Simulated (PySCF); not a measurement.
**C₇H₆OS: a tour of settings**

Which settings matter for C₇H₆OS (`O=Cc1ccc(S)cc1`), and how do bad ones show?

Computed with PySCF 2.14.0, with density-fitted response routines of our own, on a single molecule, in the gas phase or a continuum. Atoms are numbered from 0 throughout.

## 1. The molecule as given

15 atoms, charge 0, multiplicity 1; geometry from: GFN2-xTB.

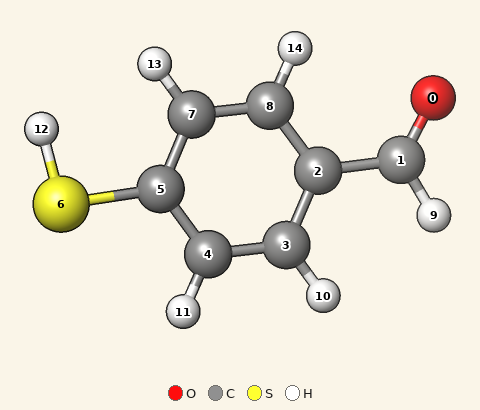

As it starts; oxygen red, carbon grey, sulfur yellow, hydrogen white, atoms numbered.

## 2. Nuclear shieldings: CAM-B3LYP/IGLO-II

The job: settings as JSON, then the geometry in Å.

```
{"job": {"kind": "nmr", "xc": "CAM-B3LYP", "basis": "IGLO-II", "pop": true, "scf": {"conv": 1e-07}}, "charge": 0, "multiplicity": 1}
O     -3.144494     1.022535     0.998389
C     -2.548358     0.018218     0.698548
C     -1.139626    -0.044492     0.304761
C     -0.539478    -1.260898    -0.027182
C      0.786702    -1.304956    -0.396099
C      1.536088    -0.130327    -0.438734
S      3.226348    -0.244298    -0.911493
C      0.947312     1.088831    -0.112453
C     -0.379120     1.126480     0.255129
H     -3.055429    -0.967846     0.701507
H     -1.119963    -2.171499     0.005897
H      1.258305    -2.241239    -0.653497
H      3.494253     1.057383    -0.811741
H      1.528072     1.999390    -0.148197
H     -0.855025     2.060708     0.513253
```

Level: GIAO CAM-B3LYP/IGLO-II NMR shielding, non-relativistic, gas phase.

Started as:

```console
$ OMP_NUM_THREADS=1 python probes_run.py task.json out
```

This one command runs all jobs of the session in turn.

Log:

```text
final grid: 133648 points
cycle   1  E = -743.5040821857  dE =  1.965e+00  |g| = 8.655e-01  |ddm| = 3.632e+00
cycle   2  E = -743.2422318346  dE =  2.619e-01  |g| = 1.508e+00  |ddm| = 2.418e+00
cycle   3  E = -743.6571063932  dE = -4.149e-01  |g| = 9.355e-02  |ddm| = 1.754e+00
cycle   4  E = -743.6585517433  dE = -1.445e-03  |g| = 6.434e-02  |ddm| = 1.212e-01
cycle   5  E = -743.6595200749  dE = -9.683e-04  |g| = 1.718e-02  |ddm| = 6.017e-02
cycle   6  E = -743.6595944627  dE = -7.439e-05  |g| = 6.002e-03  |ddm| = 2.117e-02
cycle   7  E = -743.6596055060  dE = -1.104e-05  |g| = 2.027e-03  |ddm| = 8.290e-03
cycle   8  E = -743.6596069948  dE = -1.489e-06  |g| = 7.936e-04  |ddm| = 4.379e-03
cycle   9  E = -743.6596072060  dE = -2.112e-07  |g| = 2.352e-04  |ddm| = 1.536e-03
cycle  10  E = -743.6596072229  dE = -1.688e-08  |g| = 1.409e-04  |ddm| = 4.337e-04
converged SCF energy = -743.6596072229

GIAO shielding tensors (ppm)
atom      isotropic    diamagn.    paramagn.     s11        s22        s33       span
  0 O     -305.998     400.640    -706.638   -912.738   -394.806    389.549   1302.287
  1 C       -9.752     244.974    -254.726    -97.747    -16.352     84.843    182.590
  2 C       45.964     256.381    -210.417    -41.044     11.119    167.816    208.860
  3 C       44.646     255.284    -210.638    -60.100     19.832    174.207    234.307
  4 C       56.295     254.319    -198.025    -49.768     49.441    169.211    218.979
  5 C       30.238     250.544    -220.306    -67.315      2.556    155.473    222.788
  6 S      482.438    1056.890    -574.452    281.300    376.176    789.838    508.537
  7 C       53.106     255.486    -202.380    -50.029     58.056    151.291    201.320
  8 C       49.281     256.410    -207.129    -59.422     23.448    183.818    243.240
  9 H       22.308      27.861      -5.553     19.736     22.405     24.782      5.046
 10 H       24.564      31.823      -7.260     22.281     24.215     27.196      4.915
 11 H       24.795      30.894      -6.099     20.798     23.725     29.863      9.065
 12 H       28.343      32.205      -3.862     21.362     28.135     35.533     14.172
 13 H       24.791      33.139      -8.348     20.481     23.898     29.995      9.514
 14 H       23.937      32.424      -8.487     20.014     24.032     27.765      7.751
```

Wall time 61 s (1 thread of Arm Neoverse V1, shared host); peak memory 1.2 GiB.

The references, computed at this level on geometries of the same kind, shield at (ppm): 1H TMS 32.23, 13C TMS 187.5, 17O H2O 338.9. Their shielding less the atom's gives the shift. The references are single molecules in the gas phase, so shifts against H2O, NH3, PH3, H3PO4 or CFCl3 are not on the usual liquid scales and can be off by tens of ppm. Atoms listed in one row are averaged.

| atoms | environment | σ (ppm) | δ (ppm) |
| --- | --- | --- | --- |
| C1 | aldehyde carbonyl carbon | -9.8 | 197.2 |
| C5 | aromatic carbon bearing sulfur | 30.2 | 157.2 |
| C2 | substituted aromatic carbon | 46.0 | 141.5 |
| C3, C8 | aromatic CH | 47.0 | 140.5 |
| C4, C7 | aromatic CH | 54.7 | 132.8 |
| H9 | hydrogen on an aldehyde carbonyl carbon | 22.31 | 9.92 |
| H10, H14 | hydrogen on an aromatic CH | 24.25 | 7.97 |
| H11, H13 | hydrogen on an aromatic CH | 24.79 | 7.43 |
| H12 | hydrogen on a thiol sulfur | 28.34 | 3.88 |
| O0 | aldehyde oxygen | -306.0 | 644.9 |
| S6 | thiol sulfur | 482 | – |

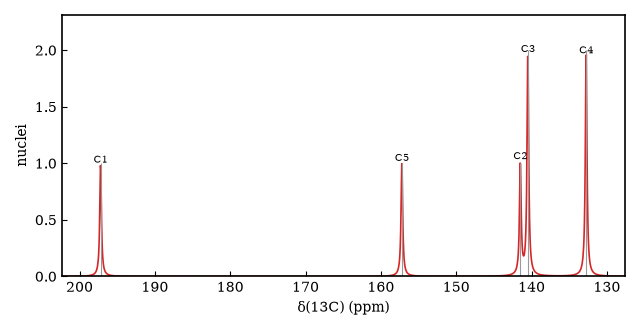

13C lines at the computed shifts, without couplings. Lines are broadened to a width of 0.26 ppm (Lorentzian).

The run also stored atomic charges by several schemes (e):

| atoms | Mulliken | IAO | Hirshfeld | ESP fit |
| --- | --- | --- | --- | --- |
| O0 | -0.35 | -0.41 | -0.24 | -0.45 |
| C1 | 0.29 | 0.26 | 0.12 | 0.30 |
| C2 | -0.10 | -0.08 | -0.03 | 0.26 |
| C3, C8 | -0.06 | -0.12 | -0.03 | -0.35 |
| C4, C7 | -0.08 | -0.17 | -0.06 | 0.03 |
| C5 | 0.01 | -0.08 | 0.00 | -0.14 |
| S6 | -0.08 | 0.05 | 0.00 | -0.20 |

Hirshfeld charges:

O0 -0.24; C1 0.12; C2 -0.03; C3 -0.03; C4 -0.06; C5 0.00; S6 0.00; C7 -0.06; C8 -0.03; H9 0.04; H10 0.06; H11 0.05; H12 0.06; H13 0.05; H14 0.06

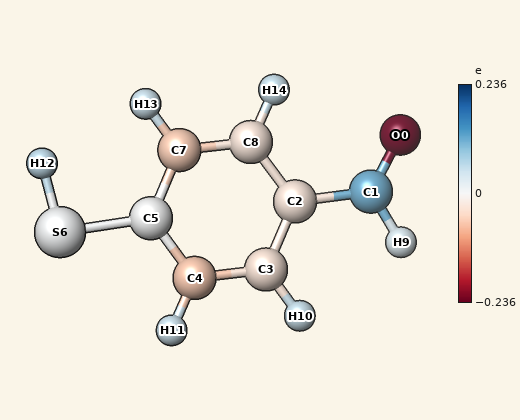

Hirshfeld charges, as colours on the atoms.

Mayer bond orders: O0–C1 2.01, C1–C2 1.00, C2–C3 1.37, C3–C4 1.47, C4–C5 1.36, C5–S6 1.13, C5–C7 1.34, C7–C8 1.46, C8–C2 1.36.

Ring of atoms C2, C3, C4, C5, C7, C8: NICS(0) -8.1, NICS(1) -9.8, NICS(1)zz -24.6 ppm (means of both faces).

The fields below are evaluated on a grid from the run's orbitals.

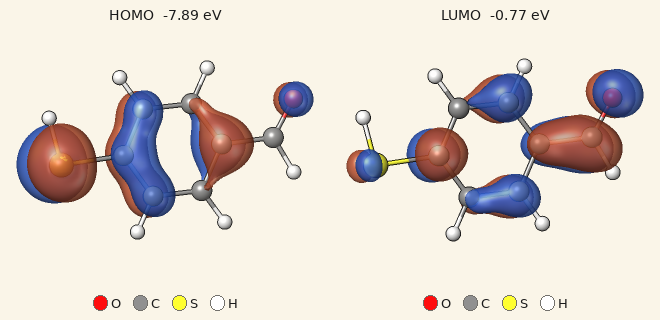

CAM-B3LYP/IGLO-II orbitals near the gap, drawn at the value that encloses 70 % of each; the two colours are the two signs.

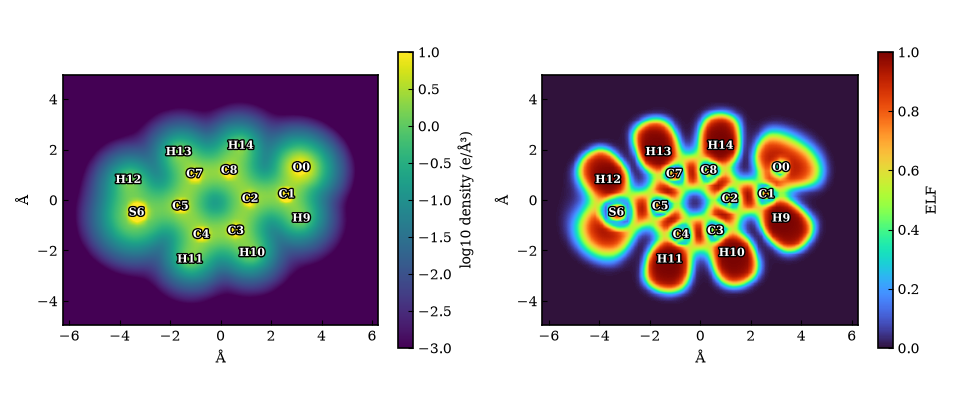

Density (left) and ELF (right) in a plane through or near 15 of the atoms.

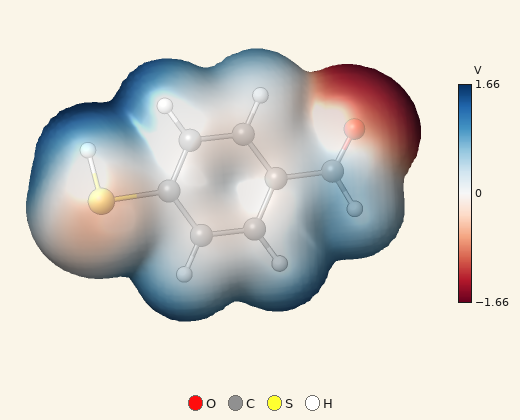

The potential that a unit positive charge feels on the 0.002 e/bohr³ surface, from -1.66 V near O0 to 1.64 V near H12.

## 3. Excited states and response: HF/pcSseg-1

Same as in step 2 but for these lines:

```diff
@@ -1,2 +1,2 @@
-{"job": {"kind": "nmr", "xc": "CAM-B3LYP", "basis": "IGLO-II", "pop": true, "scf": {"conv": 1e-07}}, "charge": 0, "multiplicity": 1}
+{"job": {"kind": "uv", "xc": "HF", "basis": "pcSseg-1", "nstates": 6, "ntriplets": 2, "tda": false, "scf": {"guess": "vsap", "level_shift": 0.2}}, "charge": 0, "multiplicity": 1}
 O     -3.144494     1.022535     0.998389
```

With the program's defaults for keys left out, this is: TDDFT HF/pcSseg-1, vertical, gas phase, core orbitals frozen in the response.

Log:

```text
final grid: 133648 points
cycle   1  E = -738.5190016251  dE = -1.187e-01  |g| = 2.334e+00  |ddm| = 1.053e+01
cycle   2  E = -735.6029345366  dE =  2.916e+00  |g| = 3.283e+00  |ddm| = 1.073e+01
cycle   3  E = -740.7040611113  dE = -5.101e+00  |g| = 5.831e-01  |ddm| = 3.379e+00
cycle   4  E = -740.8303844016  dE = -1.263e-01  |g| = 2.288e-01  |ddm| = 7.374e-01
cycle   5  E = -740.8592921400  dE = -2.891e-02  |g| = 1.040e-01  |ddm| = 3.056e-01
cycle   6  E = -740.8700411827  dE = -1.075e-02  |g| = 4.324e-02  |ddm| = 2.191e-01
cycle   7  E = -740.8726878896  dE = -2.647e-03  |g| = 2.273e-02  |ddm| = 1.207e-01
cycle   8  E = -740.8734198414  dE = -7.320e-04  |g| = 1.182e-02  |ddm| = 7.059e-02
cycle   9  E = -740.8736581925  dE = -2.384e-04  |g| = 6.052e-03  |ddm| = 4.542e-02
cycle  10  E = -740.8737237829  dE = -6.559e-05  |g| = 3.538e-03  |ddm| = 2.197e-02
cycle  11  E = -740.8737455526  dE = -2.177e-05  |g| = 1.878e-03  |ddm| = 1.282e-02
cycle  12  E = -740.8737516499  dE = -6.097e-06  |g| = 8.616e-04  |ddm| = 6.451e-03
cycle  13  E = -740.8737530620  dE = -1.412e-06  |g| = 3.969e-04  |ddm| = 3.409e-03
cycle  14  E = -740.8737533076  dE = -2.456e-07  |g| = 1.763e-04  |ddm| = 1.448e-03
cycle  15  E = -740.8737533434  dE = -3.580e-08  |g| = 6.756e-05  |ddm| = 5.589e-04
cycle  16  E = -740.8737533480  dE = -4.616e-09  |g| = 2.634e-05  |ddm| = 2.001e-04
cycle  17  E = -740.8737533487  dE = -6.551e-10  |g| = 9.827e-06  |ddm| = 7.324e-05
level shift removed, Fock matrix diagonalised once more
converged SCF energy = -740.8737533487

Static polarisability (au): isotropic 88.883, principal 37.884 91.030 137.734

Singlet excitations
state   eV       nm        f      main configurations
  1   4.7155    262.9   0.00033   H-3->L 0.65, H-3->L+6 0.30
  2   5.2669    235.4   0.33935   H->L 0.79, H-1->L+1 0.11
  3   5.6176    220.7   0.00243   H-1->L 0.49, H->L+1 0.45
  4   5.9215    209.4   0.00050   H->L+2 0.62, H-2->L+2 0.15, H->L+7 0.10
  5   7.0435    176.0   0.37543   H->L+1 0.50, H-1->L 0.46
  6   7.1961    172.3   0.81785   H-1->L+1 0.81, H->L 0.13

Triplet excitations (Tamm-Dancoff, eV): 3.1079 4.1857
```

Run time: 26 s. Hardware: 1 thread of Arm Neoverse V1, shared host; peak memory 0.89 GiB.

The orbitals next to the gap, with their largest atomic shares:

```csv
orbital,eV,atoms
HOMO−3,-11.76,"O0 61 %, C1 12 %, H9 12 %"
HOMO−2,-11.72,"S6 50 %, C2 15 %, C3 10 %"
HOMO−1,-10.04,"C7 28 %, C8 24 %, C4 23 %"
HOMO,-8.86,"S6 35 %, C2 20 %, C5 13 %"
LUMO,1.70,"C5 22 %, C1 19 %, C2 13 %"
LUMO+1,2.88,"C3 27 %, C7 24 %, C8 22 %"
LUMO+2,3.38,"H12 34 %, S6 26 %, H13 18 %"
```

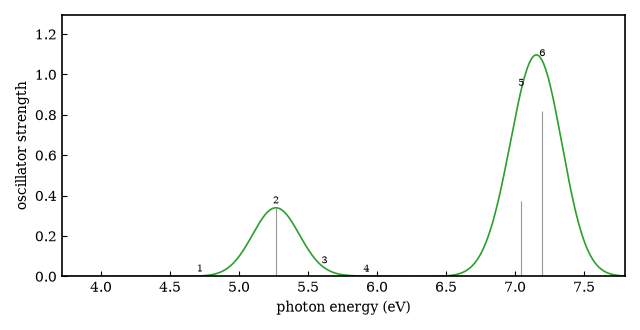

Absorption spectrum from the 6 singlet states computed; above the last one it falls off for lack of states. Lines are broadened to a width of 0.40 eV (Gaussian).

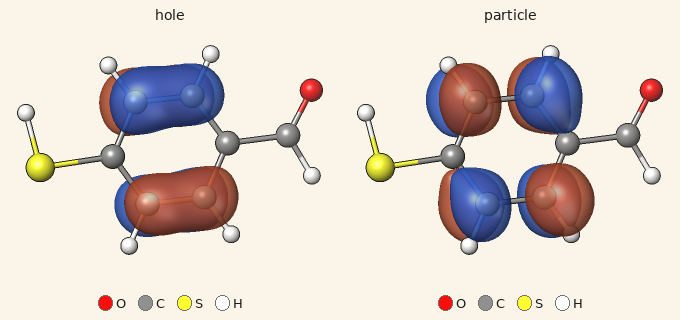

Leading natural transition orbitals of singlet state 6: the electron leaves the hole (left) for the particle orbital (right).

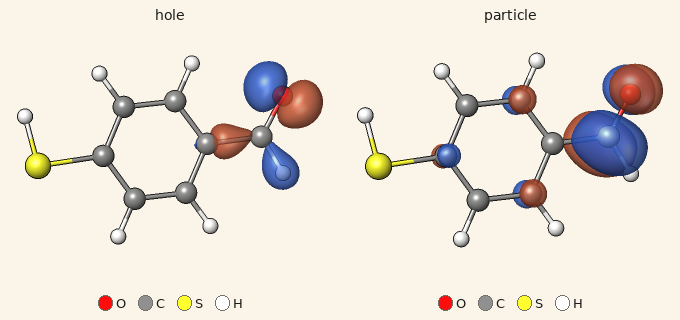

Leading natural transition orbitals of singlet state 1: the electron leaves the hole (left) for the particle orbital (right).

Ground-state properties from the same run:

| property | computed |
| --- | --- |
| dipole moment (D) | 2.66 |
| polarisability (Å³) | 13.17 |
| HOMO–LUMO gap (eV) | 10.57 |
| −ε(HOMO) (eV) | 8.86 |

## 4. Ultraviolet spectrum: TPSS/def2-SVPD

Same as in step 3 but for these lines:

```diff
@@ -1,2 +1,2 @@
-{"job": {"kind": "uv", "xc": "HF", "basis": "pcSseg-1", "nstates": 6, "ntriplets": 2, "tda": false, "scf": {"guess": "vsap", "level_shift": 0.2}}, "charge": 0, "multiplicity": 1}
+{"job": {"kind": "uv", "xc": "TPSS", "basis": "def2-SVPD", "nstates": 1, "ntriplets": 0, "tda": false, "scf": {"diis": false, "max_cycle": 83}, "grid": 0}, "charge": 0, "multiplicity": 1}
 O     -3.144494     1.022535     0.998389
```

With the program's defaults for keys left out, this is: TDDFT TPSS/def2-SVPD, vertical, gas phase, core orbitals frozen in the response.

Log:

```text
final grid: 14032 points
cycle   1  E = -743.2394772196  dE =  1.332e+00  |g| = 8.143e-01  |ddm| = 1.388e+01
cycle   2  E = -740.3211019845  dE =  2.918e+00  |g| = 2.858e+00  |ddm| = 2.675e+01
cycle   3  E = -693.2010534468  dE =  4.712e+01  |g| = 9.622e+00  |ddm| = 3.899e+01
cycle   4  E = -558.6576897147  dE =  1.345e+02  |g| = 1.537e+01  |ddm| = 3.495e+02
cycle   5  E = -256.3384879697  dE =  3.023e+02  |g| = 2.360e+01  |ddm| = 5.941e+02
cycle   6  E = -312.3578335074  dE = -5.602e+01  |g| = 1.511e+01  |ddm| = 2.855e+03
cycle   7  E = -152.9917290825  dE =  1.594e+02  |g| = 2.300e+01  |ddm| = 2.524e+03
cycle   8  E = -314.7011690990  dE = -1.617e+02  |g| = 1.600e+01  |ddm| = 2.427e+03
cycle   9  E = -96.9941687724  dE =  2.177e+02  |g| = 2.493e+01  |ddm| = 2.428e+03
cycle  10  E = -318.6179961139  dE = -2.216e+02  |g| = 1.538e+01  |ddm| = 2.438e+03
[... 63 cycles left out ...]
cycle  74  E = -318.6105303798  dE = -2.323e+02  |g| = 1.540e+01  |ddm| = 2.452e+03
cycle  75  E = -86.3581350600  dE =  2.323e+02  |g| = 2.276e+01  |ddm| = 2.452e+03
cycle  76  E = -318.6105303798  dE = -2.323e+02  |g| = 1.540e+01  |ddm| = 2.452e+03
cycle  77  E = -86.3581350598  dE =  2.323e+02  |g| = 2.276e+01  |ddm| = 2.452e+03
cycle  78  E = -318.6105303798  dE = -2.323e+02  |g| = 1.540e+01  |ddm| = 2.452e+03
cycle  79  E = -86.3581350605  dE =  2.323e+02  |g| = 2.276e+01  |ddm| = 2.452e+03
cycle  80  E = -318.6105303798  dE = -2.323e+02  |g| = 1.540e+01  |ddm| = 2.452e+03
cycle  81  E = -86.3581350598  dE =  2.323e+02  |g| = 2.276e+01  |ddm| = 2.452e+03
cycle  82  E = -318.6105303798  dE = -2.323e+02  |g| = 1.540e+01  |ddm| = 2.452e+03
cycle  83  E = -86.3581350599  dE =  2.323e+02  |g| = 2.276e+01  |ddm| = 2.452e+03
SCF not converged, last energy = -86.3581350599
```

It took 2.6 min on 1 thread of Arm Neoverse V1, shared host; peak memory 0.72 GiB.

**What went wrong.** The SCF swings between two densities 232.25 Eh apart: plain iteration without DIIS overshoots. Cure: turn DIIS on. Numbers printed on the way are no properties of the molecule.

## 5. Excited states and response: PBE0/pcseg-1

Same as in step 4 but for these lines:

```diff
@@ -1,2 +1,2 @@
-{"job": {"kind": "uv", "xc": "TPSS", "basis": "def2-SVPD", "nstates": 1, "ntriplets": 0, "tda": false, "scf": {"diis": false, "max_cycle": 83}, "grid": 0}, "charge": 0, "multiplicity": 1}
+{"job": {"kind": "uv", "xc": "PBE0", "basis": "pcseg-1", "nstates": 12, "ntriplets": 5, "tda": false, "scf": {"aux": "def2-universal-jkfit", "guess": "vsap"}}, "charge": 0, "multiplicity": 1}
 O     -3.144494     1.022535     0.998389
```

Method: TDDFT PBE0/pcseg-1, vertical, gas phase, core orbitals frozen in the response.

Log:

```text
final grid: 133648 points
cycle   1  E = -718.3629979997  dE =  2.261e+01  |g| = 7.423e+00  |ddm| = 3.660e+01
cycle   2  E = -675.4550252781  dE =  4.291e+01  |g| = 1.243e+01  |ddm| = 4.393e+01
cycle   3  E = -724.5253542611  dE = -4.907e+01  |g| = 6.322e+00  |ddm| = 2.593e+01
cycle   4  E = -737.6931365712  dE = -1.317e+01  |g| = 4.011e+00  |ddm| = 1.376e+01
cycle   5  E = -733.8783222764  dE =  3.815e+00  |g| = 3.794e+00  |ddm| = 1.296e+01
cycle   6  E = -741.4181688118  dE = -7.540e+00  |g| = 2.088e+00  |ddm| = 1.348e+01
cycle   7  E = -743.0813240673  dE = -1.663e+00  |g| = 4.429e-01  |ddm| = 3.098e+00
cycle   8  E = -743.1072412420  dE = -2.592e-02  |g| = 3.452e-01  |ddm| = 8.965e-01
cycle   9  E = -743.1334335656  dE = -2.619e-02  |g| = 1.153e-01  |ddm| = 4.425e-01
cycle  10  E = -743.1362950082  dE = -2.861e-03  |g| = 2.875e-02  |ddm| = 1.648e-01
cycle  11  E = -743.1364906244  dE = -1.956e-04  |g| = 1.098e-02  |ddm| = 4.862e-02
cycle  12  E = -743.1365211882  dE = -3.056e-05  |g| = 4.418e-03  |ddm| = 1.585e-02
cycle  13  E = -743.1365257070  dE = -4.519e-06  |g| = 9.583e-04  |ddm| = 5.747e-03
cycle  14  E = -743.1365258951  dE = -1.881e-07  |g| = 4.782e-04  |ddm| = 1.617e-03
cycle  15  E = -743.1365259578  dE = -6.269e-08  |g| = 1.113e-04  |ddm| = 7.906e-04
cycle  16  E = -743.1365259616  dE = -3.816e-09  |g| = 3.958e-05  |ddm| = 3.720e-04
cycle  17  E = -743.1365259621  dE = -4.734e-10  |g| = 1.602e-05  |ddm| = 7.789e-05
converged SCF energy = -743.1365259621

Static polarisability (au): isotropic 96.792, principal 38.024 94.244 158.110

Singlet excitations
state   eV       nm        f      main configurations
  1   3.7794    328.1   0.00009   H-1->L 0.95
  2   4.4973    275.7   0.42434   H->L 0.96
  3   4.8057    258.0   0.00595   H->L+1 0.57, H-2->L 0.41
  4   5.3291    232.7   0.00019   H->L+2 0.97
  5   5.6204    220.6   0.11085   H-2->L 0.53, H->L+1 0.40
  6   5.6519    219.4   0.00004   H-1->L+1 1.00
  7   6.3476    195.3   0.01064   H-3->L 0.89
  8   6.7726    183.1   0.00340   H-1->L+3 0.72, H->L+4 0.13
  9   6.7901    182.6   0.10889   H-2->L+1 0.37, H->L+3 0.37, H-1->L+2 0.20
 10   6.8028    182.3   0.00155   H->L+4 0.69, H-1->L+3 0.17
 11   6.9013    179.7   0.00050   H-4->L 0.48, H-2->L+2 0.28, H-5->L 0.19
 12   6.9215    179.1   0.00041   H-1->L+2 0.54, H->L+3 0.39

Triplet excitations (Tamm-Dancoff, eV): 3.1849 3.2614 4.2926 4.4832 4.5945
```

Wall time 54 s (1 thread of Arm Neoverse V1, shared host); peak memory 0.76 GiB.

This run: HOMO -6.90 eV, LUMO -1.95 eV; lowest singlet 3.78 eV.

(Part 1 of 2 ends here.)
